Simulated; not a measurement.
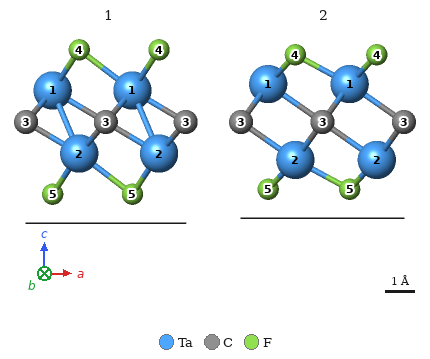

Two geometries of a slab of composition Ta₂CF₂ (coarse preliminary run), drawn at one scale. One is the start of a relaxation, the other its converged end. A ball-and-stick model of the 2 × 2 repeat of the cell, outlined in the plane, without the vacuum, seen along the b axis.

Theory: DFT PBE+D3(BJ), scalar-relativistic, plane waves, PAW. Set-up: plane-wave cutoff 420 eV; k-point mesh 9 × 9 × 1; occupations gaussian; smearing width 0.1 eV; no spin polarisation; cell and atoms relaxed; force threshold 0.05 eV/Å; at most 80 steps.

Q: Which geometry has the lower energy?

A: Structure 1 is the relaxed one. Over 6 accepted moves (8 points after the start) the energy falls by 2.756 eV per cell of the calculation. Largest force component: 7.4 eV/Å at the start, 0.0016 eV/Å at the end. At 2 points the geometry stayed and the basis and grid were re-selected for the new cell (energy shift of 6.0 meV per cell of the calculation at most each time). The largest moves relative to the cell and the layer's centre, 0.22 Å, are those of Ta1 and Ta2. Ta1 goes along the normal (−c). By element the largest moves are Ta 0.22 Å, F 0.17 Å. C stays in place. In the plane the drawn cell goes a 6.504 → 6.372 Å (−2.0 %), b 6.504 → 6.372 Å (−2.0 %). Near-neighbour distances that change, for instance: Ta1–Ta2 3.225 → 2.853 Å, Ta1–F4 2.134 → 2.315 Å, Ta1–C3 2.290 → 2.138 Å, Ta1–Ta1 3.252 → 3.186 Å. Bond angles that change, for instance: Ta2–F5–Ta2 99.3° → 86.9°, F5–Ta2–F5 99.3° → 86.9°, Ta1–C3–Ta1 90.5° → 96.3°. The run took of the order of 70 core-seconds on a shared host.
